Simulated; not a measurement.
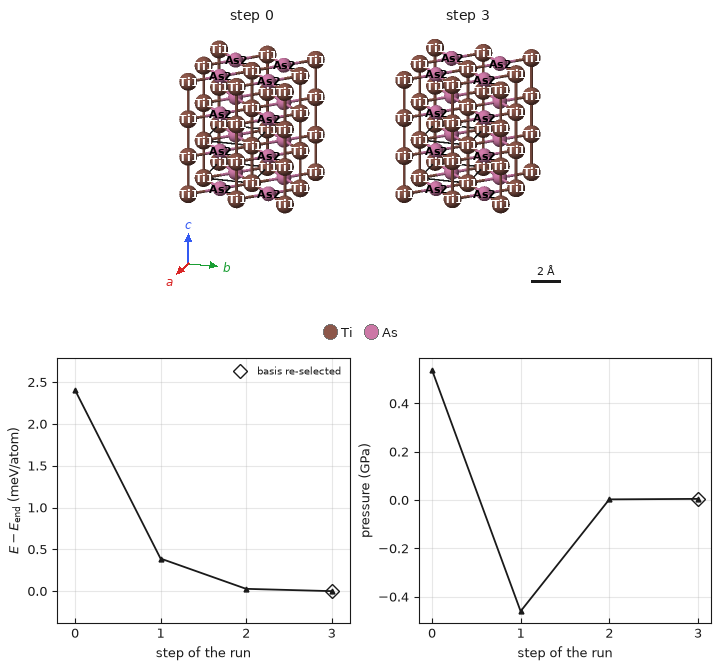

First and last geometry of a relaxation of a crystal of TiAs (a generated structure, set up in P4/mmm), with the history of the run. The picture is a ball-and-stick view of the cell of the calculation, repeated 2 × 2 × 3 with one cell outlined, seen from a free direction.

The run lets cell and atoms move.

All numbers below come from Kohn-Sham DFT of a periodic cell, PBEsol, built-in PAW.

Input
```yaml
crystal:
  lattice:
    - [3.58633, 0.0, 0.0]
    - [0.0, 3.58633, 0.0]
    - [0.0, 0.0, 2.80932]
  atoms:
    - { symbol: Ti, position: [0.0, 0.0, 0.0] }
    - { symbol: As, position: [0.5, 0.5, 0.0] }
hamiltonian:
  xc: pbesol
  pseudopotentials: { kind: paw }
kpoints:
  mp_grid: { grid: [8, 8, 9] }
scf:
  occupations: { method: fermi_dirac, width: 0.05 }
output:
  forces: true
  stress: true
  eigenvalues: true
  write_density: true
  write_potential: true
  elf: true
  volumetric_format: npy
relax:
  f_tol: 0.01
  max_steps: 40
  cell: { stress_tol: 0.05 }
```

Run as
```bash
dft run input.yaml --threads 2 --pin off --max-ram 5632MiB --backend cpu --events-out ev --progress --plain --runs-dir out
```

**What do the curves and the structures tell?**

It converged. The atoms keep their places relative to the cell (all moves are under 0.005 Å). Cell: a = b 3.586 → 3.579 Å (−0.2 %), c 2.809 → 2.852 Å (+1.5 %). Volume +1.1 %. Some distances before and after: Ti1–Ti1 2.809 → 2.852 Å, Ti1–As2 2.536 → 2.531 Å. The space group stays P4/mmm (No. 123). Over 2 accepted moves (3 points after the start) the energy falls by 2.4 meV per atom. All forces vanish by symmetry, so only the cell relaxes. The pressure goes from 0.54 to 0.01 GPa. At 1 point the geometry stayed and the basis and grid were re-selected for the new cell (energy shift of less than 0.05 meV per atom at most each time). Cost: 7.6 s on 2 threads of Arm Neoverse V1, on a shared host, peak memory 0.36 GiB.

```csv
step,"E − E(0), meV/atom","pressure, GPa","volume, Å³/atom",note
0,0.00,0.54,18.066,
1,-2.02,-0.46,18.378,
2,-2.38,0.00,18.263,
3,-2.41,0.01,18.263,"same geometry, new basis"
```
